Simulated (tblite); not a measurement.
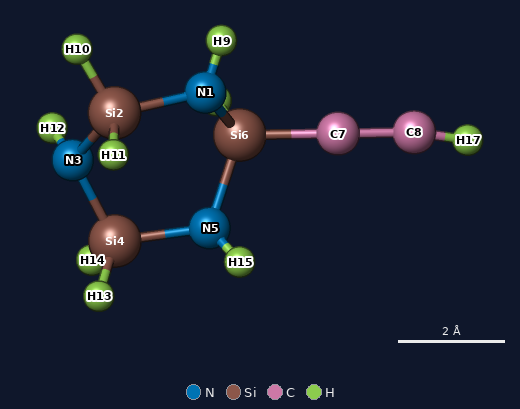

Fig. 1: The structure as given in the input (ball-and-stick view, seen at a tilt; atoms are numbered from 1 in the order of the input).

Run report: C$_{2}$H$_{9}$N$_{3}$Si$_{3}$, geometry relaxation

The run: geometry relaxation of C$_{2}$H$_{9}$N$_{3}$Si$_{3}$, SMILES C#C[SiH]1N[SiH2]N[SiH2]N1. Method and program: GFN2-xTB geometry optimisation, gas phase (tblite 0.8.0).

Input
```
{"job": {"kind": "relax", "xc": "GFN2-xTB", "basis": "xTB"}, "charge": 0, "multiplicity": 1}
N      2.025463     1.161153     0.492718
Si     1.847712     0.374066     2.105998
N      0.091058     0.064080     2.462763
Si    -0.787908    -0.940497     1.264659
N     -0.324422    -0.428522    -0.402816
Si     0.529452     1.206819    -0.531267
C      0.983383     1.507654    -2.305006
C      1.134070     1.843489    -3.711751
H      2.583499     2.029069     0.447537
H      2.389580     1.217139     3.104279
H      2.572190    -0.849443     2.100377
H     -0.413672     0.867787     2.873996
H     -0.466323    -2.311431     1.433477
H     -2.190287    -0.754832     1.418678
H      0.023339    -1.141996    -1.027487
H     -0.346983     2.224420    -0.110539
H      1.087495     1.979150    -4.750913
```

The first line tells a small driver script what to run in tblite; the rest is the geometry in Å.

Hardware: 1 CPU thread, shared host.

Run as:
```bash
OMP_NUM_THREADS=1 python <driver script> task.json out
```

What the program printed
```
step      E/eV     max force
  0    -619.94057   13.104
  1    -621.81344    8.251
  2    -622.20412    3.569
  3    -622.43676    2.153
  4    -622.60733    1.842
  5    -622.66034    1.293
  6    -622.71385    0.810
  7    -622.72850    0.506
  8    -622.75688    0.562
  9    -622.77575    0.530
 10    -622.80160    0.580
 11    -622.81505    0.348
 12    -622.82382    0.165
 13    -622.82811    0.184
 14    -622.83250    0.186
 15    -622.83649    0.136
 16    -622.84091    0.153
 17    -622.84625    0.222
 18    -622.85165    0.213
 19    -622.85557    0.139
 20    -622.85911    0.187
 21    -622.86490    0.258
 22    -622.87422    0.426
 23    -622.88578    0.474
 24    -622.89510    0.310
 25    -622.89958    0.349
 26    -622.90432    0.310
 27    -622.90786    0.206
 28    -622.91653    0.103
 29    -622.92592    0.155
 30    -622.93312    0.226
 31    -622.93637    0.284
 32    -622.93969    0.169
 33    -622.94382    0.179
 34    -622.95539    0.221
 35    -622.96198    0.303
 36    -622.96409    0.500
 37    -622.97050    0.174
 38    -622.97352    0.139
 39    -622.98250    0.217
 40    -622.98788    0.319
 41    -622.99453    0.309
 42    -622.99968    0.278
 43    -623.00514    0.199
 44    -623.00986    0.182
 45    -623.01224    0.442
 46    -623.00662    0.710
 47    -623.01688    0.178
 48    -623.01855    0.146
 49    -623.02394    0.262
 50    -623.02593    0.078
 51    -623.02720    0.065
 52    -623.02783    0.061
 53    -623.02835    0.056
 54    -623.02893    0.084
 55    -623.02984    0.125
 56    -623.03085    0.127
 57    -623.03166    0.075
 58    -623.03217    0.047
 59    -623.03254    0.053
 60    -623.03287    0.067
 61    -623.03328    0.070
 62    -623.03378    0.057
 63    -623.03428    0.050
 64    -623.03465    0.041
 65    -623.03488    0.040
 66    -623.03512    0.047
 67    -623.03539    0.039
 68    -623.03572    0.045
 69    -623.03611    0.054
 70    -623.03658    0.059
 71    -623.03703    0.045
 72    -623.03737    0.047
 73    -623.03757    0.029
 74    -623.03774    0.025
 75    -623.03790    0.023
 76    -623.03802    0.023
 77    -623.03809    0.023
 78    -623.03818    0.026
 79    -623.03832    0.027
 80    -623.03852    0.028
 81    -623.03871    0.030
 82    -623.03883    0.027
 83    -623.03891    0.027
 84    -623.03901    0.026
 85    -623.03917    0.028
 86    -623.03939    0.036
 87    -623.03959    0.036
 88    -623.03970    0.021
 89    -623.03978    0.018
 90    -623.03985    0.021
 91    -623.03994    0.021
 92    -623.04006    0.028
 93    -623.04018    0.025
 94    -623.04029    0.019
 95    -623.04037    0.018
 96    -623.04043    0.016
 97    -623.04047    0.014
 98    -623.04050    0.014
 99    -623.04054    0.013
100    -623.04058    0.016
101    -623.04063    0.018
102    -623.04068    0.016
103    -623.04073    0.012
104    -623.04077    0.011
105    -623.04079    0.011
106    -623.04081    0.010
107    -623.04083    0.010
108    -623.04084    0.009
109    -623.04085    0.009
110    -623.04087    0.009
111    -623.04088    0.010
112    -623.04090    0.009
113    -623.04091    0.006
```

Trajectory as extended XYZ (Å, eV, eV/Å), 6 of the 30 frames kept, from step=0 to step=113
```
17
Properties=species:S:1:pos:R:3:forces:R:3 step=0 energy=-619.94057
N     2.0255    1.1612    0.4927   -1.1480   0.1860   0.2920
Si    1.8477    0.3741    2.1060   -1.9390   0.5390  -1.3280
N     0.0911    0.0641    2.4628    0.7250   0.1080  -0.8270
Si   -0.7879   -0.9405    1.2647    1.4350   1.7870  -0.7660
N    -0.3244   -0.4285   -0.4028    0.6780   1.5810   1.2130
Si    0.5295    1.2068   -0.5313    1.2560  -2.5440  -0.0180
C     0.9834    1.5077   -2.3050    1.2680   2.7840 -12.3310
C     1.1341    1.8435   -3.7118   -1.5180  -3.0230  12.6600
H     2.5835    2.0291    0.4475   -0.4740  -0.9120   0.0840
H     2.3896    1.2171    3.1043    0.2260   0.7850   0.7770
H     2.5722   -0.8494    2.1004    0.2340  -0.8310  -0.1550
H    -0.4137    0.8678    2.8740    0.4750  -0.9020  -0.4760
H    -0.4663   -2.3114    1.4335    0.4120  -0.8730   0.1540
H    -2.1903   -0.7548    1.4187   -0.8240   0.3270   0.1380
H     0.0233   -1.1420   -1.0275   -0.0750   0.1590   0.1420
H    -0.3470    2.2244   -0.1105   -0.8840   0.8220   0.3720
H     1.0875    1.9792   -4.7509    0.1530   0.0070   0.0670
17
Properties=species:S:1:pos:R:3:forces:R:3 step=24 energy=-622.89510
N     1.8022    1.3066    0.5624    0.1960   0.1020  -0.1370
Si    1.8312    0.4751    2.0887   -0.1080   0.0400  -0.1780
N     0.2116   -0.0408    2.4072   -0.0290   0.0370   0.0310
Si   -0.7030   -0.9029    1.2182    0.0350   0.0800  -0.0780
N    -0.2504   -0.3285   -0.3493    0.0120  -0.0730  -0.1390
Si    0.4844    1.2241   -0.5655   -0.1470  -0.0090   0.2730
C     1.0159    1.4207   -2.3287   -0.0980   0.0680  -0.0030
C     1.1559    1.6789   -3.4942   -0.0320  -0.0160   0.0430
H     2.6468    1.7649    0.2506   -0.1450  -0.0740   0.1290
H     2.2653    1.3825    3.1524   -0.0330   0.0100  -0.0280
H     2.6345   -0.7444    1.9822    0.0670   0.0010   0.0280
H    -0.3359    0.5382    3.0214    0.1040  -0.0480   0.0270
H    -0.3727   -2.3241    1.2991   -0.0120  -0.0400  -0.0150
H    -2.1083   -0.5745    1.4661   -0.0650  -0.0620   0.0450
H    -0.3040   -0.9617   -1.1311   -0.0340   0.1140   0.1090
H    -0.5256    2.2497   -0.1954    0.2010  -0.0840  -0.1580
H     1.2897    1.8842   -4.5193    0.0880  -0.0460   0.0510
17
Properties=species:S:1:pos:R:3:forces:R:3 step=48 energy=-623.01855
N     1.7693    1.3085    0.4587   -0.0090   0.0000   0.0080
Si    1.8325    0.5846    2.0237    0.0150   0.0150   0.0220
N     0.2516   -0.0505    2.3276    0.0790  -0.0460  -0.1140
Si   -0.7352   -0.9240    1.2109   -0.0200   0.0030   0.0080
N    -0.4114   -0.2123   -0.3266   -0.0360   0.0050   0.0260
Si    0.3721    1.3123   -0.5577   -0.0370  -0.0260  -0.0270
C     0.9496    1.4179   -2.3132    0.0010  -0.0130   0.0500
C     1.3583    1.5325   -3.4357    0.0470   0.0310  -0.0420
H     2.6046    1.7374    0.0977   -0.0370  -0.0350   0.0930
H     2.0534    1.5841    3.0747    0.0280   0.0340   0.0170
H     2.8935   -0.4362    2.0094   -0.0370  -0.0050   0.0280
H     0.0009   -0.1517    3.2945    0.0130  -0.0210   0.0290
H    -0.4390   -2.3620    1.1326    0.0730   0.0080  -0.0310
H    -2.1272   -0.7375    1.6391   -0.0380   0.0560   0.0290
H    -0.8556   -0.6375   -1.1208   -0.0060   0.0080  -0.0150
H    -0.5069    2.4466   -0.2352   -0.0150   0.0070  -0.0210
H     1.7271    1.6361   -4.4150   -0.0190  -0.0200  -0.0580
17
Properties=species:S:1:pos:R:3:forces:R:3 step=68 energy=-623.03572
N     1.7331    1.2896    0.4572    0.0200   0.0180   0.0350
Si    1.8298    0.6092    2.0389    0.0180   0.0040   0.0190
N     0.3030   -0.1431    2.3347    0.0270   0.0150  -0.0170
Si   -0.7428   -0.9276    1.2069    0.0180   0.0160  -0.0140
N    -0.5088   -0.1385   -0.3090   -0.0020   0.0150  -0.0160
Si    0.3494    1.3364   -0.5782    0.0330   0.0050   0.0250
C     0.9824    1.3928   -2.3200   -0.0080  -0.0230  -0.0100
C     1.4123    1.4790   -3.4382    0.0030   0.0080   0.0050
H     2.5579    1.7626    0.1305   -0.0170   0.0050   0.0090
H     2.0027    1.6513    3.0644   -0.0260  -0.0210  -0.0190
H     2.9483   -0.3485    2.0744   -0.0130   0.0130  -0.0170
H     0.1228   -0.3632    3.2986   -0.0060   0.0010   0.0090
H    -0.4253   -2.3503    1.0215    0.0040  -0.0310  -0.0030
H    -2.1085   -0.7451    1.7171   -0.0290   0.0000   0.0070
H    -1.0107   -0.5203   -1.0908   -0.0220  -0.0110  -0.0070
H    -0.5001    2.5132   -0.3260    0.0110  -0.0010   0.0090
H     1.7922    1.5506   -4.4171   -0.0100  -0.0140  -0.0160
17
Properties=species:S:1:pos:R:3:forces:R:3 step=92 energy=-623.04006
N     1.7337    1.3176    0.4879   -0.0030   0.0120   0.0020
Si    1.8307    0.6167    2.0600   -0.0020  -0.0110   0.0030
N     0.3320   -0.1978    2.3243   -0.0050  -0.0020   0.0270
Si   -0.7327   -0.9346    1.1827    0.0050   0.0110   0.0020
N    -0.5273   -0.0865   -0.3047   -0.0010   0.0040  -0.0030
Si    0.3722    1.3633   -0.5740   -0.0100   0.0040  -0.0110
C     0.9999    1.3610   -2.3204    0.0070   0.0020  -0.0030
C     1.4015    1.4070   -3.4518   -0.0060  -0.0100   0.0040
H     2.5394    1.8410    0.1944    0.0250   0.0110  -0.0050
H     1.9418    1.6405    3.1101   -0.0010   0.0100  -0.0050
H     2.9891   -0.2901    2.0840    0.0000  -0.0130   0.0010
H     0.1608   -0.4571    3.2806    0.0030   0.0020  -0.0100
H    -0.4179   -2.3513    0.9481    0.0060  -0.0220  -0.0080
H    -2.0946   -0.7725    1.7131   -0.0120  -0.0030   0.0050
H    -1.0933   -0.4074   -1.0705    0.0010  -0.0060  -0.0100
H    -0.4521    2.5646   -0.3556   -0.0060   0.0140   0.0080
H     1.7543    1.4336   -4.4435   -0.0020  -0.0020   0.0050
17
Properties=species:S:1:pos:R:3:forces:R:3 step=113 energy=-623.04091
N     1.7360    1.3357    0.4995    0.0000   0.0030   0.0020
Si    1.8285    0.6145    2.0633   -0.0020  -0.0040   0.0000
N     0.3235   -0.1903    2.3247   -0.0030   0.0010   0.0020
Si   -0.7278   -0.9323    1.1736    0.0000  -0.0030   0.0020
N    -0.5206   -0.0726   -0.3067   -0.0050  -0.0010   0.0040
Si    0.3764    1.3813   -0.5659   -0.0020  -0.0030   0.0030
C     0.9985    1.3684   -2.3140    0.0000   0.0020  -0.0010
C     1.3833    1.3853   -3.4518    0.0010  -0.0020   0.0010
H     2.5462    1.8560    0.2110   -0.0030   0.0010  -0.0030
H     1.9522    1.6329    3.1176   -0.0020  -0.0050  -0.0030
H     2.9740   -0.3094    2.0779    0.0040  -0.0010   0.0010
H     0.1491   -0.4532    3.2793    0.0020   0.0040  -0.0030
H    -0.4003   -2.3462    0.9297    0.0030   0.0030  -0.0010
H    -2.0942   -0.7882    1.6994    0.0020   0.0010  -0.0010
H    -1.0627   -0.4065   -1.0844    0.0010   0.0020  -0.0010
H    -0.4495    2.5808   -0.3410    0.0010   0.0010   0.0000
H     1.7251    1.3919   -4.4474    0.0030   0.0000  -0.0030
```

Summary

| quantity | value |
| --- | --- |
| outcome | converged |
| total energy | −623.0409 eV |
| wall time | 4.3 s |
| peak memory | 0.18 GiB |

Hardware used: one thread of Intel Xeon 6975P-C. The machine was shared with other jobs.
